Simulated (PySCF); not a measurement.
# Energy and gradient calculation of CH$_{3}$O

- system: CH$_{3}$O, multiplicity 2, SMILES [CH2]O
- method: HF/def2-TZVP, UHF (PySCF 2.14.0)

The geometry comes from this level: PBE0-D4/def2-TZVP. Figures and captions count atoms from 1; the log counts them from 0 in places.

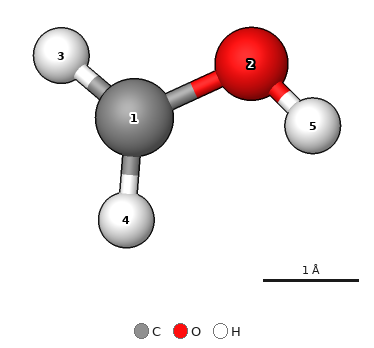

*The input geometry (ball-and-stick view, seen at a tilt; atoms are numbered from 1 in the order of the input).*

### Input file (input.py)
```python
# [CH2]O
from pyscf import gto, scf

mol = gto.M(
    atom='''
C     -0.618318    -0.592618     0.038172
O      0.509092     1.702076     0.227145
H     -2.598751    -0.503612    -0.446353
H      0.518352    -2.229121    -0.434637
H      2.283734     1.484002     0.537438
''',
    verbose=4,
    basis='def2-tzvp',
    spin=1,
    max_memory=1860,
    unit='bohr',
)

hf = scf.UHF(mol)
hf.conv_tol = 1e-10
hf.kernel()
if not hf.converged:
    hf = hf.newton().run(hf.mo_coeff, hf.mo_occ)

e_tot = hf.e_tot
print('E(%s) = %.9f' % ('HF', e_tot))
grad = hf.nuc_grad_method().kernel()
hf.analyze()
```

Hardware: 1 thread of Intel Xeon @ 2.50GHz (Skylake/Cascade Lake), 16 GiB of memory available, shared host.

Run as:
```bash
OMP_NUM_THREADS=1 python input.py
```

### Log
```
PySCF version 2.14.0

[INPUT] num. atoms = 5
[INPUT] num. electrons = 17
[INPUT] charge = 0
[INPUT] spin (= nelec alpha-beta = 2S) = 1
[INPUT] symmetry False subgroup None
[INPUT] Mole.unit = bohr
[INPUT] Symbol           X                Y                Z      unit          X                Y                Z       unit  Magmom
[INPUT]  1 C     -0.327199794702  -0.313599940381   0.020199752495 AA   -0.618318000000  -0.592618000000   0.038172000000 Bohr   0.0
[INPUT]  2 O      0.269399884662   0.900699830454   0.120199957574 AA    0.509092000000   1.702076000000   0.227145000000 Bohr   0.0
[INPUT]  3 H     -1.375199806056  -0.266499993546  -0.236199835626 AA   -2.598751000000  -0.503612000000  -0.446353000000 Bohr   0.0
[INPUT]  4 H      0.274300065635  -1.179600033583  -0.229999995423 AA    0.518352000000  -2.229121000000  -0.434637000000 Bohr   0.0
[INPUT]  5 H      1.208499988603   0.785300039360   0.284399941882 AA    2.283734000000   1.484002000000   0.537438000000 Bohr   0.0

nuclear repulsion = 35.444453868822
number of shells = 34
number of NR pGTOs = 116
number of NR cGTOs = 80
basis = def2-tzvp
ecp = {}

******** <class 'pyscf.scf.uhf.UHF'> ********
method = UHF
initial guess = minao
damping factor = 0
level_shift factor = 0
DIIS = <class 'pyscf.scf.diis.CDIIS'>
diis_start_cycle = 1
diis_space = 8
diis_damp = 0
SCF conv_tol = 1e-10
SCF conv_tol_grad = None
SCF max_cycles = 50
direct_scf = True
direct_scf_tol = 1e-13
number electrons alpha = 9  beta = 8
Set gradient conv threshold to 1e-05
init E= -114.508573365332
  alpha nocc = 9  HOMO = -0.0650698430675689  LUMO = 0.0945398847646928
  beta  nocc = 8  HOMO = -0.4148774334503  LUMO = -0.0650698430675689

WARN: HOMO -0.0650698430675689 >= LUMO -0.0650698430675689

cycle= 1 E= -114.416493570607  delta_E= 0.0921  |g|= 0.312  |ddm|=  1.1
  alpha nocc = 9  HOMO = -0.327851114705595  LUMO = 0.128738257224903
  beta  nocc = 8  HOMO = -0.488805271674419  LUMO = 0.110113671732662
  HOMO = -0.327851114706  LUMO = 0.110113671733  gap/eV = 11.91763
cycle= 2 E= -114.454495953934  delta_E= -0.038  |g|= 0.162  |ddm|= 0.256
  alpha nocc = 9  HOMO = -0.323822149064508  LUMO = 0.134232710825773
  beta  nocc = 8  HOMO = -0.518717132123113  LUMO = 0.1322574006289
  HOMO = -0.323822149065  LUMO = 0.132257400629  gap/eV = 12.41056
cycle= 3 E= -114.464220968848  delta_E= -0.00973  |g|= 0.0424  |ddm|= 0.0849
  alpha nocc = 9  HOMO = -0.326073341546962  LUMO = 0.143702274293044
  beta  nocc = 8  HOMO = -0.506487297155445  LUMO = 0.13978614545333
  HOMO = -0.326073341547  LUMO = 0.139786145453  gap/eV = 12.67668
cycle= 4 E= -114.465608601188  delta_E= -0.00139  |g|= 0.0142  |ddm|= 0.0427
  alpha nocc = 9  HOMO = -0.333432326652211  LUMO = 0.143466174022031
  beta  nocc = 8  HOMO = -0.509740657719274  LUMO = 0.139494937809336
  HOMO = -0.333432326652  LUMO = 0.139494937809  gap/eV = 12.86901
cycle= 5 E= -114.465911863497  delta_E= -0.000303  |g|= 0.00722  |ddm|= 0.0231
  alpha nocc = 9  HOMO = -0.33450219634182  LUMO = 0.144954700167881
  beta  nocc = 8  HOMO = -0.508750779367145  LUMO = 0.139973708877684
  HOMO = -0.334502196342  LUMO = 0.139973708878  gap/eV = 12.91115
cycle= 6 E= -114.466016797453  delta_E= -0.000105  |g|= 0.00306  |ddm|= 0.0153
  alpha nocc = 9  HOMO = -0.335765287824408  LUMO = 0.144756941722995
  beta  nocc = 8  HOMO = -0.509270283040997  LUMO = 0.140125883341301
  HOMO = -0.335765287824  LUMO = 0.140125883341  gap/eV = 12.94966
cycle= 7 E= -114.466035287329  delta_E= -1.85e-05  |g|= 0.00118  |ddm|= 0.00686
  alpha nocc = 9  HOMO = -0.33564422123986  LUMO = 0.14482732680272
  beta  nocc = 8  HOMO = -0.509283967381239  LUMO = 0.14014495462474
  HOMO = -0.33564422124  LUMO = 0.140144954625  gap/eV = 12.94688
cycle= 8 E= -114.466037792524  delta_E= -2.51e-06  |g|= 0.000404  |ddm|= 0.00247
  alpha nocc = 9  HOMO = -0.335575223700072  LUMO = 0.144807470441665
  beta  nocc = 8  HOMO = -0.509373646440844  LUMO = 0.140144829094334
  HOMO = -0.3355752237  LUMO = 0.140144829094  gap/eV = 12.94500
cycle= 9 E= -114.466038077653  delta_E= -2.85e-07  |g|= 0.000119  |ddm|= 0.000954
  alpha nocc = 9  HOMO = -0.33556553911713  LUMO = 0.144806312305399
  beta  nocc = 8  HOMO = -0.509407036673661  LUMO = 0.140142612363713
  HOMO = -0.335565539117  LUMO = 0.140142612364  gap/eV = 12.94468
cycle= 10 E= -114.466038102147  delta_E= -2.45e-08  |g|= 4.85e-05  |ddm|= 0.000262
  alpha nocc = 9  HOMO = -0.335564919512144  LUMO = 0.144807189284987
  beta  nocc = 8  HOMO = -0.509414563329491  LUMO = 0.140145982448978
  HOMO = -0.335564919512  LUMO = 0.140145982449  gap/eV = 12.94475
cycle= 11 E= -114.466038106857  delta_E= -4.71e-09  |g|= 1.52e-05  |ddm|= 0.000121
  alpha nocc = 9  HOMO = -0.335565918832966  LUMO = 0.144807236537044
  beta  nocc = 8  HOMO = -0.50941544888963  LUMO = 0.140145634307754
  HOMO = -0.335565918833  LUMO = 0.140145634308  gap/eV = 12.94477
cycle= 12 E= -114.46603810729  delta_E= -4.33e-10  |g|= 4.55e-06  |ddm|= 3.51e-05
  alpha nocc = 9  HOMO = -0.335565970228757  LUMO = 0.144807294746076
  beta  nocc = 8  HOMO = -0.509415394353398  LUMO = 0.140145703117763
  HOMO = -0.335565970229  LUMO = 0.140145703118  gap/eV = 12.94477
cycle= 13 E= -114.466038107325  delta_E= -3.57e-11  |g|= 1.7e-06  |ddm|= 9.18e-06
  alpha nocc = 9  HOMO = -0.33556615011863  LUMO = 0.144807147025094
  beta  nocc = 8  HOMO = -0.509415478518381  LUMO = 0.14014559518786
  HOMO = -0.335566150119  LUMO = 0.140145595188  gap/eV = 12.94478
```

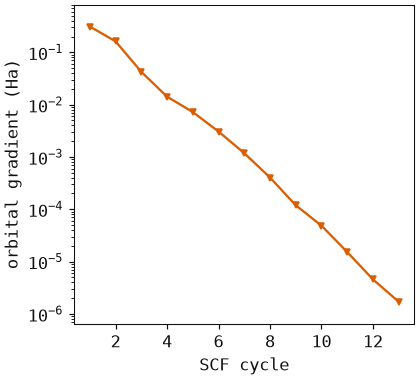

*Convergence of the self-consistent field: orbital gradient against the SCF cycle.*

The residual falls at every step.

```
Extra cycle  E= -114.466038107329  delta_E= -3.5e-12  |g|= 1.03e-06  |ddm|= 2.26e-06
converged SCF energy = -114.466038107329  <S^2> = 0.76212919  2S+1 = 2.0120926
E(HF) = -114.466038107

******** <class 'pyscf.grad.uhf.Gradients'> for <class 'pyscf.scf.uhf.UHF'> ********
unit = Eh/Bohr
--------------- UHF gradients ---------------
         x                y                z
0 C     0.0040958846     0.0018915192    -0.0011744576
1 O    -0.0209505975     0.0078971508    -0.0019144420
2 H    -0.0070026470     0.0009561788    -0.0002571413
3 H     0.0037281791    -0.0063291743     0.0001926877
4 H     0.0201291808    -0.0044156745     0.0031533532
----------------------------------------------
**** SCF Summaries ****
Total Energy =                        -114.466038107328899
Nuclear Repulsion Energy =              35.444453868821974
One-electron Energy =                 -226.390765172998840
Two-electron Energy =                   76.480273196847961
Two-electron Coulomb Energy =           90.978178542594094
DFT Exchange-Correlation Energy =      -14.497905345746133
HOMO-LUMO gap [eV] =                    12.944775935782831
**** MO energy ****
                             alpha | beta                alpha | beta
MO #1   energy= -20.5842746580091  | -20.5771758015968  occ= 1 | 1
MO #2   energy= -11.2758072405359  | -11.2517379813641  occ= 1 | 1
MO #3   energy= -1.40177410219862  | -1.38089023473362  occ= 1 | 1
MO #4   energy= -0.922809028847265 | -0.857229966292842 occ= 1 | 1
MO #5   energy= -0.721004050071482 | -0.704959093755086 occ= 1 | 1
MO #6   energy= -0.629980983403872 | -0.617100261204587 occ= 1 | 1
MO #7   energy= -0.608488608161256 | -0.527277343974673 occ= 1 | 1
MO #8   energy= -0.524727849774607 | -0.509415478518381 occ= 1 | 1
MO #9   energy= -0.33556615011863  | 0.14014559518786   occ= 1 | 0
MO #10  energy= 0.138152303207519  | 0.144807147025094  occ= 0 | 0
MO #11  energy= 0.186243407683154  | 0.196727889332276  occ= 0 | 0
MO #12  energy= 0.226047024245599  | 0.231789232111826  occ= 0 | 0
MO #13  energy= 0.268805682517183  | 0.274609505343154  occ= 0 | 0
MO #14  energy= 0.330942276469922  | 0.346725876721084  occ= 0 | 0
MO #15  energy= 0.332186832339495  | 0.390842614787747  occ= 0 | 0
MO #16  energy= 0.384755199153719  | 0.429822647344245  occ= 0 | 0
MO #17  energy= 0.519852182213658  | 0.531789829999752  occ= 0 | 0
MO #18  energy= 0.578614269200067  | 0.600790178050975  occ= 0 | 0
MO #19  energy= 0.621938296815443  | 0.642360578295286  occ= 0 | 0
MO #20  energy= 0.635881427219484  | 0.647124059788249  occ= 0 | 0
MO #21  energy= 0.648628946056728  | 0.669909645579722  occ= 0 | 0
MO #22  energy= 0.679743709726413  | 0.695394910856805  occ= 0 | 0
MO #23  energy= 0.765084509596392  | 0.771330314635357  occ= 0 | 0
MO #24  energy= 0.829104788868829  | 0.862999191747551  occ= 0 | 0
MO #25  energy= 0.894725725402644  | 0.901650067341414  occ= 0 | 0
MO #26  energy= 0.956416778187595  | 1.00755611403054   occ= 0 | 0
MO #27  energy= 1.06191635933531   | 1.0862120628098    occ= 0 | 0
MO #28  energy= 1.11097740550071   | 1.13073490075187   occ= 0 | 0
MO #29  energy= 1.25263381894708   | 1.27019461372725   occ= 0 | 0
MO #30  energy= 1.50698601313992   | 1.5202179551006    occ= 0 | 0
MO #31  energy= 1.55873914330289   | 1.57871419120735   occ= 0 | 0
MO #32  energy= 1.66551485178761   | 1.68728829227365   occ= 0 | 0
MO #33  energy= 1.68638435501615   | 1.76591115288261   occ= 0 | 0
MO #34  energy= 1.83074439717481   | 1.83631158796398   occ= 0 | 0
MO #35  energy= 1.85333131210116   | 1.86526561881348   occ= 0 | 0
MO #36  energy= 1.98596393699079   | 1.99339436843009   occ= 0 | 0
MO #37  energy= 2.03142572765485   | 2.04566422487537   occ= 0 | 0
MO #38  energy= 2.05527695090035   | 2.0677468395748    occ= 0 | 0
MO #39  energy= 2.10347891961774   | 2.11943371103738   occ= 0 | 0
MO #40  energy= 2.16831871210395   | 2.17826194642949   occ= 0 | 0
MO #41  energy= 2.23369500444334   | 2.23833987861776   occ= 0 | 0
MO #42  energy= 2.37030254728688   | 2.38219904231778   occ= 0 | 0
MO #43  energy= 2.41292467146512   | 2.41670046319206   occ= 0 | 0
MO #44  energy= 2.53192625223721   | 2.5394566183851    occ= 0 | 0
MO #45  energy= 2.55457491237032   | 2.55762344994998   occ= 0 | 0
MO #46  energy= 2.61649906792005   | 2.63051060705414   occ= 0 | 0
MO #47  energy= 2.71303964214641   | 2.71990987306275   occ= 0 | 0
MO #48  energy= 2.8578274413301    | 2.87491874633028   occ= 0 | 0
MO #49  energy= 2.94869646691242   | 2.9728148700291    occ= 0 | 0
MO #50  energy= 2.98090560538956   | 2.99891922173679   occ= 0 | 0
MO #51  energy= 3.07446851690211   | 3.0838431326622    occ= 0 | 0
MO #52  energy= 3.21445458158242   | 3.23972598633829   occ= 0 | 0
MO #53  energy= 3.25956329014878   | 3.29686538886919   occ= 0 | 0
MO #54  energy= 3.3353902472887    | 3.38802162235438   occ= 0 | 0
MO #55  energy= 3.36942569705526   | 3.40879561669976   occ= 0 | 0
MO #56  energy= 3.44707889045521   | 3.47867631612216   occ= 0 | 0
MO #57  energy= 3.53735588262789   | 3.55932661983675   occ= 0 | 0
MO #58  energy= 3.56675126345925   | 3.59073957122313   occ= 0 | 0
MO #59  energy= 3.61581266190442   | 3.63780719044333   occ= 0 | 0
MO #60  energy= 3.78197335925322   | 3.80717343524488   occ= 0 | 0
MO #61  energy= 3.89402182692111   | 3.91229339987761   occ= 0 | 0
MO #62  energy= 3.99385719184199   | 4.00404001601321   occ= 0 | 0
MO #63  energy= 4.28961089848069   | 4.29807659641694   occ= 0 | 0
MO #64  energy= 4.43538672358177   | 4.44730743384163   occ= 0 | 0
MO #65  energy= 4.71522028303304   | 4.72828078824909   occ= 0 | 0
MO #66  energy= 4.84548564495504   | 4.85331595564563   occ= 0 | 0
MO #67  energy= 5.67658110362851   | 5.68359244562231   occ= 0 | 0
MO #68  energy= 5.78635702962947   | 5.79322559506074   occ= 0 | 0
MO #69  energy= 5.89954831676082   | 5.90715434852212   occ= 0 | 0
MO #70  energy= 6.19609340964837   | 6.20763419260325   occ= 0 | 0
MO #71  energy= 6.24236995211334   | 6.25028939088338   occ= 0 | 0
MO #72  energy= 6.42880036878832   | 6.43127807608591   occ= 0 | 0
MO #73  energy= 6.75893493656394   | 6.76945572679767   occ= 0 | 0
MO #74  energy= 6.89730826728997   | 6.91361161397471   occ= 0 | 0
MO #75  energy= 7.15013052301011   | 7.15868623552928   occ= 0 | 0
MO #76  energy= 7.19777959869187   | 7.21229330873385   occ= 0 | 0
MO #77  energy= 7.43329009111953   | 7.43798472769895   occ= 0 | 0
MO #78  energy= 7.61023350221546   | 7.61293240223165   occ= 0 | 0
MO #79  energy= 23.3074052944537   | 23.3245221620159   occ= 0 | 0
MO #80  energy= 45.0937587729066   | 45.0981054587908   occ= 0 | 0

To work with the spin densities directly, `use mulliken_meta_spin()` only printing them here.

 ** Mulliken spin pop alpha/beta on meta-lowdin orthogonal AOs **
 ** Mulliken Spin Density (per AO)  **
spin_pop of  0 C 1s       -0.00000
spin_pop of  0 C 2s        0.09354
spin_pop of  0 C 3s        0.00078
spin_pop of  0 C 4s        0.00015
spin_pop of  0 C 5s        0.00001
spin_pop of  0 C 2px       0.03982
spin_pop of  0 C 2py       0.04280
spin_pop of  0 C 2pz       0.81988
spin_pop of  0 C 3px      -0.00001
spin_pop of  0 C 3py       0.00037
spin_pop of  0 C 3pz       0.01024
spin_pop of  0 C 4px       0.00009
spin_pop of  0 C 4py       0.00005
spin_pop of  0 C 4pz       0.00012
spin_pop of  0 C 3dxy      0.00007
spin_pop of  0 C 3dyz      0.00099
spin_pop of  0 C 3dz^2    -0.00177
spin_pop of  0 C 3dxz     -0.00014
spin_pop of  0 C 3dx2-y2    0.00014
spin_pop of  0 C 4dxy     -0.00001
spin_pop of  0 C 4dyz      0.00029
spin_pop of  0 C 4dz^2     0.00001
spin_pop of  0 C 4dxz      0.00004
spin_pop of  0 C 4dx2-y2   -0.00001
spin_pop of  0 C 4f-3      0.00000
spin_pop of  0 C 4f-2      0.00001
spin_pop of  0 C 4f-1     -0.00010
spin_pop of  0 C 4f+0     -0.00010
spin_pop of  0 C 4f+1     -0.00015
spin_pop of  0 C 4f+2     -0.00001
spin_pop of  0 C 4f+3      0.00023
spin_pop of  1 O 1s       -0.00000
spin_pop of  1 O 2s        0.00600
spin_pop of  1 O 3s        0.00021
spin_pop of  1 O 4s        0.00001
spin_pop of  1 O 5s        0.00001
spin_pop of  1 O 2px       0.00308
spin_pop of  1 O 2py      -0.01709
spin_pop of  1 O 2pz       0.09533
spin_pop of  1 O 3px       0.00020
spin_pop of  1 O 3py      -0.00006
spin_pop of  1 O 3pz       0.00192
spin_pop of  1 O 4px      -0.00000
spin_pop of  1 O 4py      -0.00001
spin_pop of  1 O 4pz       0.00032
spin_pop of  1 O 3dxy     -0.00004
spin_pop of  1 O 3dyz     -0.00057
spin_pop of  1 O 3dz^2    -0.00002
spin_pop of  1 O 3dxz      0.00029
spin_pop of  1 O 3dx2-y2    0.00000
spin_pop of  1 O 4dxy      0.00001
spin_pop of  1 O 4dyz     -0.00002
spin_pop of  1 O 4dz^2     0.00001
spin_pop of  1 O 4dxz      0.00001
spin_pop of  1 O 4dx2-y2    0.00001
spin_pop of  1 O 4f-3      0.00000
spin_pop of  1 O 4f-2      0.00000
spin_pop of  1 O 4f-1     -0.00001
spin_pop of  1 O 4f+0     -0.00001
spin_pop of  1 O 4f+1     -0.00002
spin_pop of  1 O 4f+2      0.00000
spin_pop of  1 O 4f+3      0.00001
spin_pop of  2 H 1s       -0.04683
spin_pop of  2 H 2s       -0.00037
spin_pop of  2 H 3s        0.00025
spin_pop of  2 H 2px      -0.00001
spin_pop of  2 H 2py       0.00001
spin_pop of  2 H 2pz       0.00041
spin_pop of  3 H 1s       -0.04427
spin_pop of  3 H 2s       -0.00041
spin_pop of  3 H 3s        0.00024
spin_pop of  3 H 2px       0.00000
spin_pop of  3 H 2py       0.00007
spin_pop of  3 H 2pz       0.00050
spin_pop of  4 H 1s       -0.00675
spin_pop of  4 H 2s        0.00007
spin_pop of  4 H 3s        0.00003
spin_pop of  4 H 2px       0.00001
spin_pop of  4 H 2py      -0.00005
spin_pop of  4 H 2pz       0.00021
 ** Mulliken Spin Density (per atom)  **
spin density of  0 C =      1.00731
spin density of  1 O =      0.08958
spin density of  2 H =     -0.04654
spin density of  3 H =     -0.04386
spin density of  4 H =     -0.00648
 ** Mulliken pop alpha/beta on meta-lowdin orthogonal AOs **
 ** Mulliken pop       alpha | beta **
pop of  0 C 1s        0.99999 | 0.99999
pop of  0 C 2s        0.56489 | 0.47136
pop of  0 C 3s        0.00354 | 0.00276
pop of  0 C 4s        0.00053 | 0.00038
pop of  0 C 5s        0.00007 | 0.00006
pop of  0 C 2px       0.54373 | 0.50391
pop of  0 C 2py       0.44611 | 0.40331
pop of  0 C 2pz       0.94169 | 0.12181
pop of  0 C 3px       0.00223 | 0.00224
pop of  0 C 3py       0.00490 | 0.00453
pop of  0 C 3pz       0.01057 | 0.00033
pop of  0 C 4px       0.00039 | 0.00030
pop of  0 C 4py       0.00029 | 0.00024
pop of  0 C 4pz       0.00017 | 0.00006
pop of  0 C 3dxy      0.00215 | 0.00208
pop of  0 C 3dyz      0.00267 | 0.00169
pop of  0 C 3dz^2     0.00051 | 0.00228
pop of  0 C 3dxz      0.00106 | 0.00120
pop of  0 C 3dx2-y2    0.00163 | 0.00149
pop of  0 C 4dxy      0.00006 | 0.00007
pop of  0 C 4dyz      0.00030 | 0.00001
pop of  0 C 4dz^2     0.00005 | 0.00004
pop of  0 C 4dxz      0.00007 | 0.00003
pop of  0 C 4dx2-y2    0.00017 | 0.00019
pop of  0 C 4f-3      0.00003 | 0.00003
pop of  0 C 4f-2      0.00009 | 0.00008
pop of  0 C 4f-1      0.00009 | 0.00018
pop of  0 C 4f+0      0.00013 | 0.00023
pop of  0 C 4f+1      0.00010 | 0.00026
pop of  0 C 4f+2      0.00005 | 0.00006
pop of  0 C 4f+3      0.00066 | 0.00043
pop of  1 O 1s        1.00000 | 1.00000
pop of  1 O 2s        0.80563 | 0.79963
pop of  1 O 3s        0.00222 | 0.00201
pop of  1 O 4s        0.00061 | 0.00059
pop of  1 O 5s        0.00001 | 0.00001
pop of  1 O 2px       0.70972 | 0.70663
pop of  1 O 2py       0.78339 | 0.80048
pop of  1 O 2pz       0.98044 | 0.88511
pop of  1 O 3px       0.00318 | 0.00298
pop of  1 O 3py       0.00161 | 0.00167
pop of  1 O 3pz       0.00334 | 0.00142
pop of  1 O 4px       0.00054 | 0.00054
pop of  1 O 4py       0.00050 | 0.00051
pop of  1 O 4pz       0.00085 | 0.00053
pop of  1 O 3dxy      0.00142 | 0.00145
pop of  1 O 3dyz      0.00070 | 0.00127
pop of  1 O 3dz^2     0.00169 | 0.00171
pop of  1 O 3dxz      0.00057 | 0.00027
pop of  1 O 3dx2-y2    0.00226 | 0.00226
pop of  1 O 4dxy      0.00005 | 0.00005
pop of  1 O 4dyz      0.00003 | 0.00005
pop of  1 O 4dz^2     0.00013 | 0.00012
pop of  1 O 4dxz      0.00003 | 0.00002
pop of  1 O 4dx2-y2    0.00008 | 0.00007
pop of  1 O 4f-3      0.00001 | 0.00001
pop of  1 O 4f-2      0.00002 | 0.00002
pop of  1 O 4f-1      0.00008 | 0.00010
pop of  1 O 4f+0      0.00008 | 0.00010
pop of  1 O 4f+1      0.00010 | 0.00012
pop of  1 O 4f+2      0.00003 | 0.00003
pop of  1 O 4f+3      0.00026 | 0.00025
pop of  2 H 1s        0.41359 | 0.46042
pop of  2 H 2s        0.00343 | 0.00380
pop of  2 H 3s        0.00133 | 0.00108
pop of  2 H 2px       0.00078 | 0.00079
pop of  2 H 2py       0.00008 | 0.00007
pop of  2 H 2pz       0.00050 | 0.00009
pop of  3 H 1s        0.42550 | 0.46977
pop of  3 H 2s        0.00287 | 0.00328
pop of  3 H 3s        0.00123 | 0.00099
pop of  3 H 2px       0.00026 | 0.00026
pop of  3 H 2py       0.00068 | 0.00061
pop of  3 H 2pz       0.00060 | 0.00010
pop of  4 H 1s        0.31110 | 0.31785
pop of  4 H 2s        0.00469 | 0.00462
pop of  4 H 3s        0.00293 | 0.00290
pop of  4 H 2px       0.00059 | 0.00058
pop of  4 H 2py       0.00032 | 0.00037
pop of  4 H 2pz       0.00101 | 0.00079
In total             9.00000 | 8.00000
 ** Mulliken atomic charges   ( Nelec_alpha | Nelec_beta ) **
charge of  0C =     -0.05055  (     3.52893      2.52162 )
charge of  1O =     -0.50958  (     4.29958      4.21000 )
charge of  2H =      0.11403  (     0.41971      0.46626 )
charge of  3H =      0.09385  (     0.43114      0.47501 )
charge of  4H =      0.35226  (     0.32063      0.32711 )
Dipole moment(X, Y, Z, Debye):  1.23566, -1.06678, -0.16565
```

### Key numbers

```csv
quantity,value
outcome,converged
total energy,−114.466038 hartree
basis functions,80
largest force,1.156 eV/Å
⟨S²⟩,0.762
dipole moment,1.64 D
wall time,5.4 s
peak memory,0.16 GiB
```

### Notes

Further notes kept with the run: logged alpha LUMO and gap are faulty.
